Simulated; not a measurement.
# GdBr3 (C2/m): the equilibrium volume, part 2 of 3

At what volume is GdBr3 (C2/m) free of pressure? The start comes from a prototype table, not from a measured structure.

DFT PBEsol, scalar-relativistic, plane waves, PAW. Earlier steps stand in the parts before.

### 3 Full relaxation

Contents of input.yaml:

```yaml
crystal:
  lattice:
    - [3.49701479, -6.05147943, 0.0]
    - [3.49701479, 6.05147943, 0.0]
    - [-2.27693989, 0.0, 6.9050375]
  atoms:
    - { symbol: Gd, position: [0.8338, 0.1662, 0.0], spin: 7.57 }
    - { symbol: Gd, position: [0.1662, 0.8338, 0.0], spin: 7.57 }
    - { symbol: Br, position: [0.2147, 0.2147, 0.2263] }
    - { symbol: Br, position: [0.7853, 0.7853, 0.7737] }
    - { symbol: Br, position: [0.93049, 0.57311, 0.2248] }
    - { symbol: Br, position: [0.42689, 0.06951, 0.7752] }
    - { symbol: Br, position: [0.06951, 0.42689, 0.7752] }
    - { symbol: Br, position: [0.57311, 0.93049, 0.2248] }
basis:
  ecutwfc: 420
kpoints:
  mp_grid: { grid: [4, 4, 4] }
hamiltonian:
  xc: pbesol
scf:
  occupations: { method: gaussian, width: 0.02 }
  lower_state_search: "off"
output:
  forces: true
  stress: true
  eigenvalues: true
  populations: true
  hubbard: { sites: [{ species: Gd, l: f }] }
magnetization:
  spin_polarized: true
relax:
  adjacent_minimum: "off"
  f_tol: 0.005
  max_steps: 80
  cell: { stress_tol: 0.05 }
```

The run is started by

```
$ dft run input.yaml --threads 8 --pin off --max-ram 14336MiB --backend cpu --events-out ev --progress --plain --runs-dir out
```

Log:

```text
Warning: RAYON_NUM_THREADS=8 ignored (pool sized by the plan → 8); use --threads N
Gd: projections on atomic orbitals take those of the free atom [Kr 4d10] 4f7 5s2 5p6 5d1 6s2, of charge +0.00 (hamiltonian.pseudopotentials.projection_atoms); the dataset's partial waves leave at most 2.5e-4 of an orbital's norm unspanned inside its sphere
Engine: dft, aarch64-unknown-linux-gnu
Pseudopotentials: kind: paw
Pseudopotential: Gd, paw, valence charge 18, recommended cutoff 420 eV (normal), Gd.paw
Pseudopotential: Br, paw, valence charge 7, recommended cutoff 420 eV (normal), Br.paw
Functional definition: PBEsol
  exchange = pbesol_x
  correlation = pbesol_c
Crystal: 8 atoms, lattice volume = 292.250 Å³
Basis set: ecut = 420 eV, 5737 PW (Γ), exchange–correlation on 96×96×100 points (8 copies of the dense FFT grid, shifted against one another)
Bands: 56, of which v1, the nominal top of the filled ones, is band 39 counted from 1 (38 counted from 0)
Symmetry: 4 space group operations
Space group: C2/m (ITA 12), of the structure as read, at distance tolerance 6.6e-5 Å
Magnetic group: BNS 12.58 (UNI 65), of the structure as read, at distance tolerance 6.6e-5 Å
k-points: 24 of 64
Non-local potential: Gd, projectors of the file, l = 0: 3, l = 1: 2, l = 2: 2, l = 3: 3
Non-local potential: Br, projectors of the file, l = 0: 2, l = 1: 2, l = 2: 2
PAW form: soft (Blöchl's): semilocal exchange-correlation on the pseudo side does not see the compensation charge
PAW frozen core: Gd, regenerated for the run's functional, and the local potential with it (the file was generated under x = pbe(κ = 0.804, μ = 0.2195149727645171), c = pbe(β = 0.06672455060314922))
PAW frozen core: Br, regenerated for the run's functional, and the local potential with it (the file was generated under x = pbe(κ = 0.804, μ = 0.2195149727645171), c = pbe(β = 0.06672455060314922))
PAW one-centre angular grid: Gd, 590 points (default); XC on 64 Gauss nodes
PAW one-centre angular grid: Br, 110 points (default); XC on 64 Gauss nodes
Initial density: superposition of atomic densities (chi_scale 0.1, normalization cell, long waves kept (reshape's long-wave potential 0.09 eV rms))
Starting moments: Σ|m| = 15.14 μB on 2 of 8 sites
Initial wavefunctions: pseudopotential atomic-orbital guess
Functional: x = pbesol(κ = 0.804, μ = 0.12345679012345678), c = pbesol(β = 0.046)
SCF iter   1: F=—  HF=-34939.622214 eV  |F-HF|=—  |Δ(HF+E_count)|=         —  Δρ=4.11e-1 (↑1.31e-1 ↓4.11e-1)  dr2=1.22e3  dr2_m=6.17e1  M=1.547 μB ∫|m|=1.839 μB  β_m=0.02  ethr=3.10e-3  ⟨swp⟩=9.8  Hψ=12467  notcnv=0
Mixer restart at iter 1: flushing history
preconditioner: auto → Kerker (q_TF=auto, 2.189 Å⁻¹)  [metal: Δε(μ)=0.004 eV  Ē_g=8.054 eV  σ=0.020 eV  W_gap=0.12  n_scr=58 (ndim 8)  ℏωp=17.1 eV  f_vac=0.128  D(μ)=15.62/eV (n_scr^D=146)]
spin=Collinear: Kerker preconditioning applied to the charge; magnetization (m = ρ↑ − ρ↓) channel mixes plain (no charge-response kernel on spin).
SCF iter   2: F=—  HF=-34909.368663 eV  |F-HF|=—  |Δ(HF+E_count)|=    3.03e1  Δρ=3.70e-1 (↑1.20e-1 ↓3.70e-1)  dr2=1.02e3  dr2_m=5.01e1  M=1.920 μB ∫|m|=2.072 μB  β_m=0.03  ethr=3.10e-3  ⟨swp⟩=3.0  Hψ=5891  notcnv=0  defer=192
Mixer restart at iter 2: flushing history
SCF iter   3: F=—  HF=-34890.946854 eV  |F-HF|=—  |Δ(HF+E_count)|=    1.84e1  Δρ=1.04e-1 (↑1.04e-1 ↓8.52e-2)  dr2=5.25e1  dr2_m=2.12e1  M=13.995 μB ∫|m|=13.999 μB  β_m=1.00  ethr=3.10e-3  ⟨swp⟩=4.5  Hψ=6494  notcnv=0  defer=355
SCF iter   4: F=—  HF=-34899.817124 eV  |F-HF|=—  |Δ(HF+E_count)|=    8.87e0  Δρ=3.97e-1 (↑7.08e-2 ↓3.97e-1)  dr2=8.78e2  dr2_m=7.90e1  M=1.922 μB ∫|m|=2.055 μB  β_m=0.03  ethr=3.10e-3  ⟨swp⟩=3.5  Hψ=6958  notcnv=0  defer=192
Mixer restart at iter 4: flushing history
SCF iter   5: F=—  HF=-34886.876914 eV  |F-HF|=—  |Δ(HF+E_count)|=    1.29e1  Δρ=5.10e-2 (↑5.10e-2 ↓4.13e-2)  dr2=1.67e1  dr2_m=4.99e0  M=14.000 μB ∫|m|=14.003 μB  β_m=1.00  ethr=3.10e-3  ⟨swp⟩=4.5  Hψ=6535  notcnv=0  defer=372
SCF iter   6: F=—  HF=-34886.452108 eV  |F-HF|=—  |Δ(HF+E_count)|=   4.25e-1  Δρ=4.07e-2 (↑2.49e-2 ↓4.07e-2)  dr2=3.17e1  dr2_m=2.22e-1  M=14.000 μB ∫|m|=14.007 μB  β_m=0.26  ethr=3.10e-3  ⟨swp⟩=2.5  Hψ=5292  notcnv=0  defer=192
Mixer restart at iter 6: flushing history
SCF iter   7: F=—  HF=-34888.014696 eV  |F-HF|=—  |Δ(HF+E_count)|=    1.56e0  Δρ=4.14e-2 (↑1.32e-2 ↓4.14e-2)  dr2=4.48e0  dr2_m=1.60e0  M=14.000 μB ∫|m|=14.039 μB  β_m=0.47  ethr=3.10e-3  ⟨swp⟩=3.5  Hψ=6408  notcnv=0  defer=191
Mixer restart at iter 7: flushing history
SCF iter   8: F=—  HF=-34887.433939 eV  |F-HF|=—  |Δ(HF+E_count)|=   5.81e-1  Δρ=2.64e-2 (↑8.91e-3 ↓2.64e-2)  dr2=3.24e0  dr2_m=5.29e-1  M=14.000 μB ∫|m|=14.039 μB  β_m=0.88  ethr=3.10e-3  ⟨swp⟩=2.3  Hψ=4383  notcnv=0  defer=191
Mixer restart at iter 8: flushing history
SCF iter   9: F=—  HF=-34887.732125 eV  |F-HF|=—  |Δ(HF+E_count)|=   2.98e-1  Δρ=9.36e-3 (↑6.84e-3 ↓9.36e-3)  dr2=2.18e0  dr2_m=1.36e-2  M=14.000 μB ∫|m|=14.016 μB  β_m=1.00  ethr=3.10e-3  ⟨swp⟩=2.2  Hψ=3897  notcnv=0  defer=191
SCF iter  10: F=—  HF=-34888.560897 eV  |F-HF|=—  |Δ(HF+E_count)|=   8.29e-1  Δρ=4.79e-3 (↑4.15e-3 ↓4.79e-3)  dr2=1.03e0  dr2_m=1.85e-3  M=14.000 μB ∫|m|=14.018 μB  β_m=0.30  ethr=2.79e-3  ⟨swp⟩=2.0  Hψ=4159  notcnv=0  defer=191
Mixer restart at iter 10: flushing history
spin-set hold released at iteration 10 (site moments contracting): the magnetisation degrees of freedom join the quasi-Newton model from the next iteration; the mixer history was flushed
SCF iter  11: F=—  HF=-34889.093564 eV  |F-HF|=—  |Δ(HF+E_count)|=   5.33e-1  Δρ=4.36e-3 (↑3.55e-3 ↓4.36e-3)  dr2=7.58e-1  dr2_m=1.96e-3  M=14.000 μB ∫|m|=14.026 μB  β_m=0.65  ethr=1.32e-3  ⟨swp⟩=1.5  Hψ=2834  notcnv=0  defer=191
SCF iter  12: F=—  HF=-34889.564862 eV  |F-HF|=—  |Δ(HF+E_count)|=   4.71e-1  Δρ=1.56e-3 (↑1.47e-3 ↓1.56e-3)  dr2=1.80e-1  dr2_m=1.04e-4  M=14.000 μB ∫|m|=14.036 μB  β_m=0.82  ethr=9.72e-4  ⟨swp⟩=2.3  Hψ=4873  notcnv=0  defer=191
SCF iter  13: F=—  HF=-34889.569252 eV  |F-HF|=—  |Δ(HF+E_count)|=   4.39e-3  Δρ=1.81e-3 (↑1.67e-3 ↓1.81e-3)  dr2=8.72e-2  dr2_m=1.27e-4  M=14.000 μB ∫|m|=14.058 μB  β_m=0.76  ethr=2.31e-4  ⟨swp⟩=3.7  Hψ=5526  notcnv=0  defer=195
SCF iter  14: F=—  HF=-34889.560787 eV  |F-HF|=—  |Δ(HF+E_count)|=   8.46e-3  Δρ=8.54e-4 (↑8.54e-4 ↓7.29e-4)  dr2=3.84e-2  dr2_m=4.80e-5  M=14.000 μB ∫|m|=14.039 μB  β_m=0.79  ethr=1.12e-4  ⟨swp⟩=3.0  Hψ=5506  notcnv=0  defer=195
SCF iter  15: F=—  HF=-34889.567602 eV  |F-HF|=—  |Δ(HF+E_count)|=   6.82e-3  Δρ=2.73e-4 (↑2.73e-4 ↓2.31e-4)  dr2=2.87e-3  dr2_m=8.84e-6  M=14.000 μB ∫|m|=14.043 μB  β_m=0.89  ethr=4.92e-5  ⟨swp⟩=3.2  Hψ=4609  notcnv=0  defer=195
SCF iter  16: F=—  HF=-34889.570324 eV  |F-HF|=—  |Δ(HF+E_count)|=   2.72e-3  Δρ=1.06e-4 (↑9.30e-5 ↓1.06e-4)  dr2=4.03e-4  dr2_m=1.02e-6  M=14.000 μB ∫|m|=14.046 μB  β_m=0.95  ethr=3.68e-6  ⟨swp⟩=2.0  Hψ=4250  notcnv=0  defer=195
SCF iter  17: F=—  HF=-34889.570881 eV  |F-HF|=—  |Δ(HF+E_count)|=   5.57e-4  Δρ=4.94e-5 (↑3.76e-5 ↓4.94e-5)  dr2=6.64e-5  dr2_m=1.34e-6  M=14.000 μB ∫|m|=14.046 μB  β_m=0.97  ethr=5.17e-7  ⟨swp⟩=2.0  Hψ=4583  notcnv=0  defer=195
SCF iter  18: F=—  HF=-34889.570927 eV  |F-HF|=—  |Δ(HF+E_count)|=   4.61e-5  Δρ=2.46e-5 (↑1.92e-5 ↓2.46e-5)  dr2=1.49e-5  dr2_m=1.04e-7  M=14.000 μB ∫|m|=14.046 μB  β_m=0.99  ethr=8.51e-8  ⟨swp⟩=2.0  Hψ=4437  notcnv=0  defer=195
SCF iter  19: F=—  HF=-34889.570950 eV  |F-HF|=—  |Δ(HF+E_count)|=   2.35e-5  Δρ=8.19e-6 (↑7.86e-6 ↓8.19e-6)  dr2=2.11e-6  dr2_m=6.78e-9  M=14.000 μB ∫|m|=14.046 μB  β_m=0.99  ethr=1.91e-8  ⟨swp⟩=2.0  Hψ=3491  notcnv=0  defer=195
SCF iter  20: F=—  HF=-34889.570957 eV  |F-HF|=—  |Δ(HF+E_count)|=   6.38e-6  Δρ=3.48e-6 (↑2.83e-6 ↓3.48e-6)  dr2=2.39e-7  dr2_m=5.29e-9  M=14.000 μB ∫|m|=14.046 μB  β_m=1.00  ethr=2.71e-9  ⟨swp⟩=2.0  Hψ=3782  notcnv=0  defer=195
SCF iter  21: F=-34889.570958 eV  HF=-34889.570958 eV  |F-HF|=3.30e-8  |Δ(HF+E_count)|=   6.74e-7  Δρ=9.13e-7 (↑8.38e-7 ↓9.13e-7)  dr2=2.89e-8  dr2_m=8.67e-11  M=14.000 μB ∫|m|=14.046 μB  ethr=1.28e-10  ⟨swp⟩=16.0  Hψ=14748  notcnv=0
SCF 1 converged in 21 iterations: F = -34889.570958 eV  dr2 = 2.89e-8
relax step   1: F+E_penalty+E_count = -34889.57095754 eV  Δ(F+E_penalty+E_count) = +0.000e0 eV  max|allowed force component| = 5.744e-1 eV/Å  Δτ_max = 0.0000 Å  P = +2.977 GPa  Ω = 292.250 Å³  (21 SCF iters, dr2 threshold 1.00e-7 eV, accepted)
[... from here on, the SCF cycles and remarks between the steps are left out ...]
relax step   2: F+E_penalty+E_count = -34889.65767516 eV  Δ(F+E_penalty+E_count) = -8.672e-2 eV  max|allowed force component| = 4.317e-1 eV/Å  Δτ_max = 0.1388 Å  P = -1.651 GPa  Ω = 304.494 Å³  energy of the carried Pulay correction = -1.275e-3 eV  (10 SCF iters, dr2 threshold 8.00e-7 eV, accepted)
relax step   3: F+E_penalty+E_count = -34889.78317834 eV  Δ(F+E_penalty+E_count) = -1.255e-1 eV  max|allowed force component| = 4.506e-2 eV/Å  Δτ_max = 0.0790 Å  P = -0.215 GPa  Ω = 306.409 Å³  energy of the carried Pulay correction = -1.469e-3 eV  (7 SCF iters, dr2 threshold 8.00e-7 eV, accepted)
relax step   4: F+E_penalty+E_count = -34889.78632967 eV  Δ(F+E_penalty+E_count) = -3.151e-3 eV  max|allowed force component| = 1.138e-2 eV/Å  Δτ_max = 0.0161 Å  P = +0.001 GPa  Ω = 305.445 Å³  energy of the carried Pulay correction = -1.371e-3 eV  (7 SCF iters, dr2 threshold 2.13e-7 eV, accepted)
relax step   5: F+E_penalty+E_count = -34889.78773547 eV  Δ(F+E_penalty+E_count) = -1.406e-3 eV  max|allowed force component| = 1.557e-2 eV/Å  Δτ_max = 0.0197 Å  P = +0.042 GPa  Ω = 304.343 Å³  energy of the carried Pulay correction = -1.259e-3 eV  (8 SCF iters, dr2 threshold 8.09e-9 eV, accepted)
relax step   6: F+E_penalty+E_count = -34889.78900234 eV  Δ(F+E_penalty+E_count) = -1.267e-3 eV  max|allowed force component| = 3.998e-3 eV/Å  Δτ_max = 0.0289 Å  P = +0.001 GPa  Ω = 302.166 Å³  energy of the carried Pulay correction = -1.036e-3 eV  (8 SCF iters, dr2 threshold 1.52e-8 eV, accepted)
relax step   7: F+E_penalty+E_count = -34889.78939894 eV  Δ(F+E_penalty+E_count) = -3.966e-4 eV  max|allowed force component| = 2.489e-3 eV/Å  Δτ_max = 0.0181 Å  P = -0.002 GPa  Ω = 300.373 Å³  energy of the carried Pulay correction = -8.515e-4 eV  (10 SCF iters, accepted)
relax step   8: F+E_penalty+E_count = -34889.78941224 eV  Δ(F+E_penalty+E_count) = -1.330e-5 eV  max|allowed force component| = 2.148e-3 eV/Å  Δτ_max = 0.0035 Å  P = -0.003 GPa  Ω = 300.446 Å³  energy of the carried Pulay correction = -8.590e-4 eV  (8 SCF iters, accepted)
relax step   9: F+E_penalty+E_count = -34889.79033582 eV  Δ(F+E_penalty+E_count) = -9.236e-4 eV  max|allowed force component| = 2.154e-3 eV/Å  Δτ_max = 0.0000 Å  P = -0.003 GPa  Ω = 300.446 Å³  stress off target by 8.64e-3 GPa  SCF on the basis re-selected at this cell (its energy is not comparable with the rows above)  (6 SCF iters)
basis re-selected at this cell: Δ(F+E_penalty+E_count) = -9.236e-4 eV, ΔP = +0.001 GPa vs the last step (what re-selecting the basis moved, of the pressure what is left beyond the Pulay correction that the steps carried, after the strain that the cell walked since its last selection, with what the two solves' SCF thresholds leave and, on support functions, any second-order correction that the steps lacked; it is no measure of the basis error at this ecutwfc). The dense FFT grid was sized anew with the basis: this SCF ran on 50×50×48 points, the steps before it on 48×48×50, so part of this shift can come from that change (see relax.cell in the input reference). This SCF's stress stands 8.64e-3 GPa from its target on what of the cell is left free (relax.cell.stress_tol is 5.00e-2 GPa) and its largest allowed force component is 2.15e-3 eV/Å (relax.f_tol is 5.00e-3 eV/Å): within both
SCF converged after 6 iterations
Magnetization: 14.0000 μB (46.0000 up, 32.0000 down)
Absolute magnetization: 14.0492 μB (∫|ρ↑−ρ↓|, with the PAW one-centre terms)
Spin contamination: 0.0186 ħ² per cell (⟨S²⟩ above its minimum at these occupations)
Per-site moments (μB) at R_I (Å): [(6.896511534095116, 1.1579780560531812), (6.896511534095116, 1.1579780560531812), (0.0009227181263428356, 1.1579838383572976), (0.0009227181263439387, 1.1579838383572971), (0.0010499587659108058, 1.1579780560531814), (0.001049958765911497, 1.1579780560531812), (0.0010499587659109485, 1.1579780560531812), (0.0010499587659109717, 1.1579780560531814)]
Free energy (F): -34889.790336 eV
Harris-Foulkes:  -34889.790336 eV  (|F-HF|=0.00e0)
Internal energy: -34889.790336 eV  (E = F + TS)
E sigma→0 (E₀):  -34889.790336 eV
Fermi energy:    3.043101 eV
--- Per-component energies (eV) ---
  E_band       = -495.342543
  E_kinetic    = 1604.303348
  E_local      = -8668.688264  (includes V_loc(G=0)·N_el)
  E_nonlocal   = 1011.330641
  E_hartree    = 3484.345209
  E_xc         = -2031.982981
  E_vxc        = -1126.854167  (∫ρ·V_xc dr)
  E_paw        = -25912.970076  (= ΣΔE_a)
  E_vpaw       = -284.124302  (= ΣTr[D̂ρ^β])
  E_aug_tail   = -0.000001  (compensation charges beyond the density's cutoff)
  E_ewald      = -4378.004175
  E_core_change = 1.875964  (= ΣΔE_core)
  E_smearing   = -0.000000  (= −TS)
  E_closure    = 0.000000  (closes the sum)
  Σ components = -34889.790336   (vs F -34889.790336, Δ=0.00e0)
--- Forces (eV/Å), atoms counted from 1 ---
  atom   1  Gd     0.00000000     0.00215431    -0.00000000
  atom   2  Gd    -0.00000000    -0.00215431     0.00000000
  atom   3  Br     0.00036001     0.00000000    -0.00125964
  atom   4  Br    -0.00036001    -0.00000000     0.00125964
  atom   5  Br    -0.00059555     0.00041336    -0.00013188
  atom   6  Br     0.00059555     0.00041336     0.00013188
  atom   7  Br     0.00059555    -0.00041336     0.00013188
  atom   8  Br    -0.00059555    -0.00041336    -0.00013188
  max |Σ_I F_I| component: 0.00e0 eV/Å
--- Stress (GPa, compression-positive) ---
        0.002232       0.000000      -0.004561
        0.000000      -0.004384      -0.000000
       -0.004561      -0.000000      -0.006727
  P = ⅓ Tr σ = -0.0030 GPa (-0.030 kbar)
--- Band table (eV; the first three rows and the last of 48) ---
  k-point 0 ↑: bands = ["-41.4967", "-41.4912", "-19.0226", "-19.0223", "-18.9977", "-18.9309", "-18.9085", "-18.9080", "-11.3841", "-10.9847", "-10.9842", "-10.8889", "-10.8788", "-10.8454", "-1.0785", "-1.0511", "-1.0502", "-1.0240", "-1.0065", "-1.0042", "-1.0001", "-0.9886", "-0.9862", "-0.9818", "-0.9789", "-0.9788", "-0.9650", "-0.9639", "-0.6540", "-0.6393", "0.0260", "0.0897", "0.1291", "0.1611", "0.2065", "0.2420", "0.6037", "0.7499", "0.8376", "0.8707", "1.4345", "1.5296", "1.5892", "1.8141", "1.8238", "1.9327", "6.2631", "6.3359", "6.3822", "6.4134", "6.5837", "6.6110", "6.9869", "8.4089", "8.4711", "8.5051"]
[... 3 lines left out ...]
--- Relaxed structure (8 steps of the walk, 8 accepted, 1 SCFs on fresh bases) ---
  F+E_penalty+E_count = -34889.79033582 eV   max|allowed force component| = 2.154e-3 eV/Å   (the final SCF, on the basis selected at the relaxed cell)
  cell:  # Å, volume = 300.4461 Å³
    - [3.6093452247182025, -6.240632780605354, 0.012657161659709815]
    - [3.6093452247182025, 6.240632780605354, 0.012657161659709815]
    - [-2.3250870903631577, 2.5382620351388965e-33, 6.661135731853089]
  atoms:
    - { symbol: Gd, position: [0.8334473423154928, 0.16655265768450728, 2.168404344971009e-19] }
    - { symbol: Gd, position: [0.16655265768450728, 0.8334473423154928, 2.168404344971009e-19] }
    - { symbol: Br, position: [0.21092717599524635, 0.21092717599524635, 0.24327913447369207] }
    - { symbol: Br, position: [0.7890728240047535, 0.7890728240047535, 0.7567208655263082] }
    - { symbol: Br, position: [0.939792574209949, 0.5767008655960385, 0.24020541948680682] }
    - { symbol: Br, position: [0.4232991344039616, 0.06020742579005109, 0.7597945805131932] }
    - { symbol: Br, position: [0.06020742579005109, 0.4232991344039616, 0.7597945805131932] }
    - { symbol: Br, position: [0.5767008655960385, 0.939792574209949, 0.24020541948680682] }
--- Löwdin populations: 8 sites ---
  site symbol       q [e]    m [muB]
     0     Gd     17.4466     6.9706
     1     Gd     17.4466     6.9706
     2     Br      7.1519     0.0080
     3     Br      7.1519     0.0080
     4     Br      7.1529     0.0082
     5     Br      7.1529     0.0082
     6     Br      7.1529     0.0082
     7     Br      7.1529     0.0082
  spilling = 0.002456 (of n_electrons = 78.000000)
--- Occupation matrices: 2 shells (Löwdin-built; ε = 2.00e-2, provisional) ---
  Gd0 f_4F: site group C2 (2)
  Gd0 f_4F up     Tr n = 6.9978  λ = 0.999 0.999 1.000 1.000 1.000 1.000 1.000  [7× z3 0.14 (T1u 0.43) B(0.57)]
  Gd0 f_4F dn     Tr n = 0.1411  λ = 0.001 0.011 0.011 0.012 0.034 0.034 0.039  [4× y(3x2-y2) 0.25 (T2u 0.75) A(0.50) | 3× z(x2-y2) 0.29 (T1u 1.00) B(0.67)]
  Gd1 f_4F: site group C2 (2)
  Gd1 f_4F up     Tr n = 6.9978  λ = 0.999 0.999 1.000 1.000 1.000 1.000 1.000  [7× z3 0.14 (T1u 0.43) B(0.57)]
  Gd1 f_4F dn     Tr n = 0.1411  λ = 0.001 0.011 0.011 0.012 0.034 0.034 0.039  [4× y(3x2-y2) 0.25 (T2u 0.75) A(0.50) | 3× z(x2-y2) 0.29 (T1u 1.00) B(0.67)]
  Tr n, λ and their labels are of the run-group-symmetrised matrices; stabiliser: 4 of 8 elements of G0×{1,Θ} (closed), max defect 4.6e-15 at τ = 4.2e-3
```

Wall time 83 s (8 threads of Arm Neoverse V1, shared host); peak memory 1.4 GiB.

Relaxation path:

| step | energy from step 1 (meV/atom) | largest force component (eV/Å) | pressure (GPa) | volume (Å³/atom) |
| --- | --- | --- | --- | --- |
| 1 | 0.0 | 0.574 | 2.98 | 36.531 |
| 2 | -10.8 | 0.432 | -1.65 | 38.062 |
| 3 | -26.5 | 0.045 | -0.21 | 38.301 |
| 4 | -26.9 | 0.011 | 0.00 | 38.181 |
| 5 | -27.1 | 0.016 | 0.04 | 38.043 |
| 6 | -27.3 | 0.004 | 0.00 | 37.771 |
| 7 | -27.3 | 0.002 | 0.00 | 37.547 |
| 8 | -27.3 | 0.002 | 0.00 | 37.556 |
| 9 | -27.4 | 0.002 | 0.00 | 37.556 |

Step 1 is the start. Step 9 repeats the geometry before it on a plane-wave basis chosen anew for the final cell, which shifts the energy by -0.1 meV/atom.

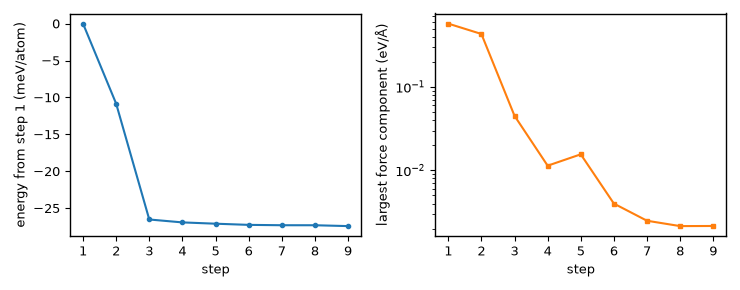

Energy and largest force along the relaxation.

This gives: volume 37.556 Å³/atom, pressure 0.00 GPa, mesh gap 2.22 eV, spin moments in the atoms' spheres Gd 6.90 μB.

(Part 2 of 3 ends here.)
